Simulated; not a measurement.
## Electronic structure of Cl₂F₂H₃NSi₂ (SMILES F[SiH2]N[Si](F)(Cl)Cl) in real space

```yaml
atoms:
  - { symbol: F, position_ang: [-1.3017, -2.0840, 0.8931] }
  - { symbol: Si, position_ang: [-0.4623, -0.7953, 1.3182] }
  - { symbol: N, position_ang: [0.5592, -0.2622, 0.0380] }
  - { symbol: Si, position_ang: [0.2326, 0.8469, -1.1997] }
  - { symbol: F, position_ang: [-1.3253, 1.1078, -1.1985] }
  - { symbol: Cl, position_ang: [1.1455, 2.6368, -0.9284] }
  - { symbol: Cl, position_ang: [0.7928, 0.1250, -3.0070] }
  - { symbol: H, position_ang: [0.3962, -1.2002, 2.4511] }
  - { symbol: H, position_ang: [-1.4236, 0.2751, 1.6421] }
  - { symbol: H, position_ang: [1.4696, -0.7008, -0.0059] }
```

Geometry: PBE0-D4/def2-TZVP.

Method: RKS PBE0-D4/def2-TZVPP.

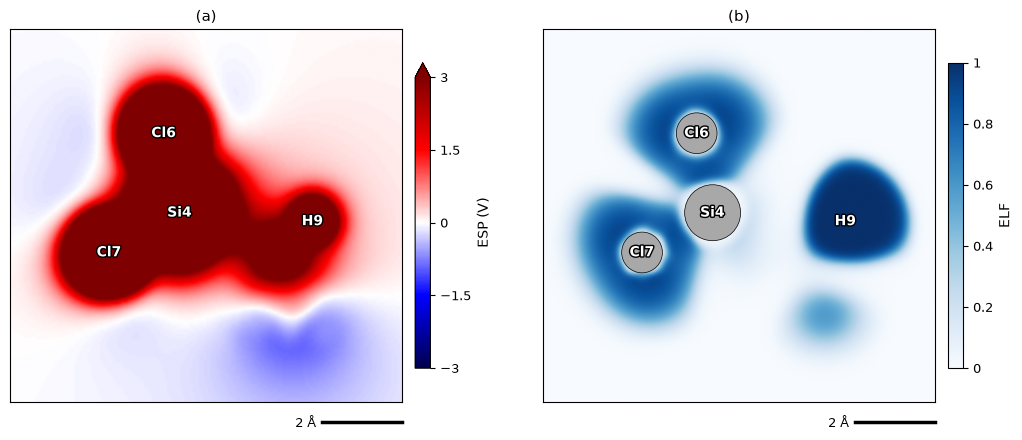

Figure 1. (a) molecular electrostatic potential; (b) ELF on the plane of atoms Cl6, Si4 and Cl7. Grey discs cover the atomic cores in the ELF map.

> Interpret the plot.

Atoms in the plane: Si, Cl and H.
Si–Cl (2.03 Å): the ELF peaks at about 0.90 between the atoms (a shared but strongly polarised pair).
The ELF also peaks beside Cl7 and Cl6, away from the bonds: lone-pair regions.
In this plane, outside the dense part of the molecule, the potential is most negative (−0.9 V) near F1, which lies off the plane.

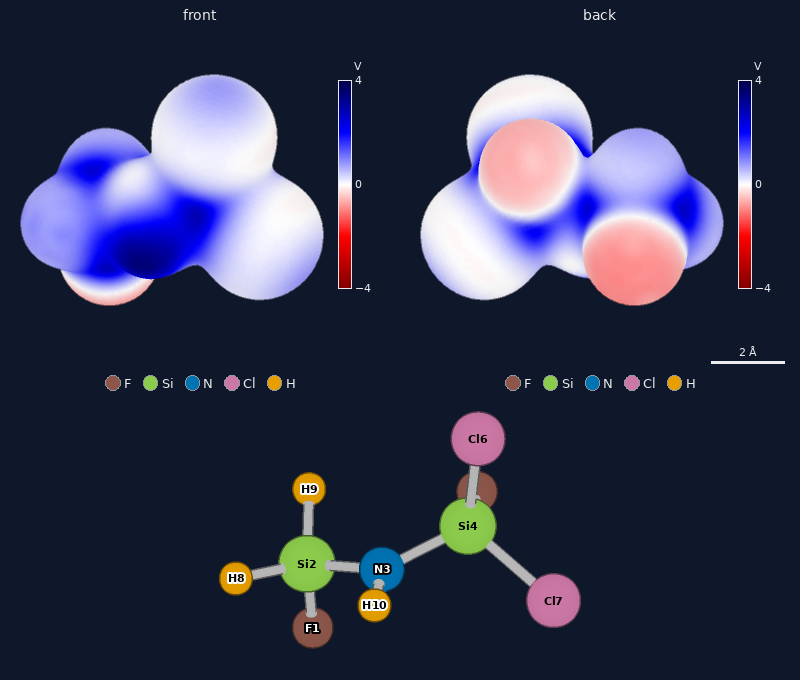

Figure 2. The electrostatic potential painted on the density surface at 0.004 e/bohr³, seen from the front and from behind; the colour scale runs from red (negative) to blue (positive). The bare structure is drawn below in the same view.

> Where is the surface potential most negative and most positive?

The most negative region (about −0.9 V) lies over F1, the most positive (about +3.3 V) over H10. Cl6 shows a σ-hole: about +0.7 V at the tip opposite its bond, against about 0.0 V on its flanks. Cl7 shows a σ-hole: about +0.8 V at the tip opposite its bond, against about +0.1 V on its flanks.

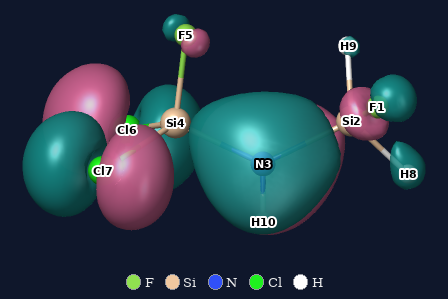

Figure 3. The HOMO at ±0.08 Å⁻³ᐟ² (teal and pink are the two phases), seen at an oblique angle.

> Describe this orbital and give its energy.

Its weight (Hirshfeld) is mainly on N3 (about 50 %), Cl6 (about 15 %) and Cl7 (about 15 %); largely a combination of lone pairs on N3, Cl6 and Cl7. Its energy is −8.89 eV.

The PBE0-D4/def2-TZVPP single point behind this (10 atoms in its input) took 13 s (wall time) on 2 threads (processor not recorded). Launch command: `dft run in.yaml --threads 2 --pin off --events-out ev --progress --plain --max-ram 32768MiB --backend cpu`. The program was a development build.
